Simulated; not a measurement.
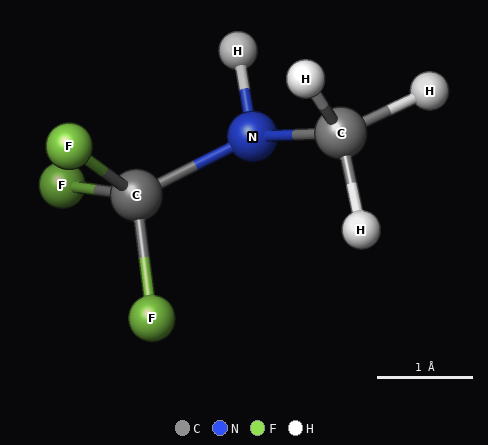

Fig. 1: The input geometry (ball-and-stick view, seen at a tilt). Bond lengths as drawn: C–F 1.33 to 1.36 Å, C–H 1.09 to 1.10 Å, C–N 1.39 to 1.45 Å and H–N 1.01 Å.

# Run report: C₂H₄F₃N, molecular dynamics

System: C₂H₄F₃N, SMILES CNC(F)(F)F.
Method: RKS r2SCAN, rpa/6-31G*.

The geometry comes from this level: PBE0-D4/def2-TZVP.

**Input**
```yaml
crystal:
  periodic: [false, false, false]
  atoms:
    - {symbol: C, position_ang: [-0.009812, -1.109118, 0.590017]}
    - {symbol: N, position_ang: [0.462660, -0.207833, -0.446805]}
    - {symbol: C, position_ang: [-0.181885, 1.021376, -0.534647]}
    - {symbol: F, position_ang: [-1.471982, 0.868576, -0.846061]}
    - {symbol: F, position_ang: [0.400920, 1.774189, -1.469727]}
    - {symbol: F, position_ang: [-0.166451, 1.754231, 0.608802]}
    - {symbol: H, position_ang: [0.126902, -0.718827, 1.604541]}
    - {symbol: H, position_ang: [0.528170, -2.051863, 0.497127]}
    - {symbol: H, position_ang: [-1.068664, -1.313638, 0.433168]}
    - {symbol: H, position_ang: [1.463141, -0.068295, -0.433415]}
basis:
  gaussian: {orbitals: "6-31G*"}
hamiltonian: {xc: {name: r2SCAN}}
correlation: {method: rpa}
md: {timestep: 1 fs, n_steps: 20, ensemble: nve, temperature: 500, initial_velocities: maxwell_boltzmann, seed: 768}
```

Launched with:
```bash
dft run in.yaml --threads 4 --pin off --events-out ev --progress --plain --max-ram 10444MiB
```

**Log**
```
Error: forces are implemented only for Hartree–Fock and Kohn–Sham states of molecules, for MP2, coupled cluster and FCI on these and for active spaces without a correction or with SC-NEVPT2: ask for no forces
```

**What the run reported**

| quantity | value |
| --- | --- |
| outcome | refused by the program |
| hardware | 4 threads of Intel Xeon @ 2.50GHz, 63 GiB of memory available, shared host |

**Diagnosis**

The program refused the input: “forces are implemented only for Hartree–Fock and Kohn–Sham states of molecules, for MP2, coupled cluster and FCI on these and for active spaces without a correction or with SC-NEVPT2: ask for no forces”

The run behind this (10 atoms in its input) lasted 0.05 s of wall time on 4 threads of Intel Xeon Platinum 8259CL. The machine was shared, and the program was a development build.
